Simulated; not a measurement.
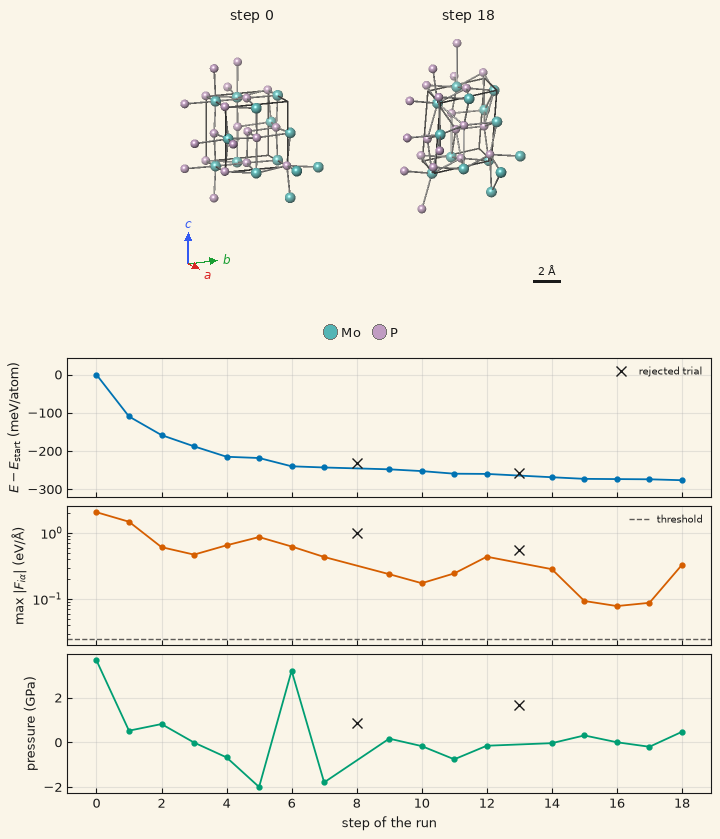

First and last geometry of a relaxation of crystalline Mo$_{3}$P$_{5}$ (a generated structure, set up in P1) (coarse preliminary run), with the history of the run. A ball-and-stick model of the cell of the calculation, seen slightly off an axis.

Method: DFT PBE, scalar-relativistic, plane waves, PAW. (plane-wave cutoff 420 eV; k-point mesh 4 × 4 × 4; occupations gaussian; smearing width 0.2 eV; no spin polarisation; cell and atoms relaxed; force threshold 0.025 eV/Å; at most 60 steps)

What do the curves and the structures tell?

Answer. The run was cut off at its time limit before the relaxation converged, so the last structure is only a point on the way. The energy falls by 276 meV per atom in 16 accepted moves (18 points after the start). The largest force component goes from 2.1 to 0.33 eV/Å. Pressure: 3.67 GPa at the start and 0.47 GPa at the end. The line search rejected the trial steps at points 8, 13 of the run. The largest move relative to the cell is that of a P atom, 0.72 Å roughly along [−1 0 1]. By element the largest moves are P 0.72 Å, Mo 0.60 Å. The volume changes by −5.5 %, with a 5.051 → 4.855 Å (−3.9 %), b 4.910 → 4.699 Å (−4.3 %), c 4.967 → 5.356 Å (+7.8 %), α 87.7° → 77.0°, β 89.8° → 92.1°, γ 90.8° → 102.2°. Among the contacts that change: Mo–P 4.382 → 2.702 Å, Mo–P 3.512 → 2.409 Å, P–P 3.728 → 2.791 Å, P–P 2.550 → 3.365 Å. New bonds form: Mo–P (3.51 → 2.41 Å), Mo–P (4.38 → 2.70 Å). Bond angles that change, for instance: P–Mo–P 175.4° → 132.6°, Mo–P–Mo 175.4° → 132.6°, P–Mo–P 98.9° → 133.1°. The space group stays P1 (No. 1).

Time and hardware: the PBE cell relaxation behind this (8 atoms in its input) was stopped at its time limit after 5.4 min of wall time on one thread of Arm Neoverse V2, with a peak memory of 0.41 GiB. Command: `dft run input.yaml --threads 1 --pin off --max-ram 2048MiB --backend cpu --events-out ev --progress --plain --runs-dir out`. The host was shared, and the program was a development build.
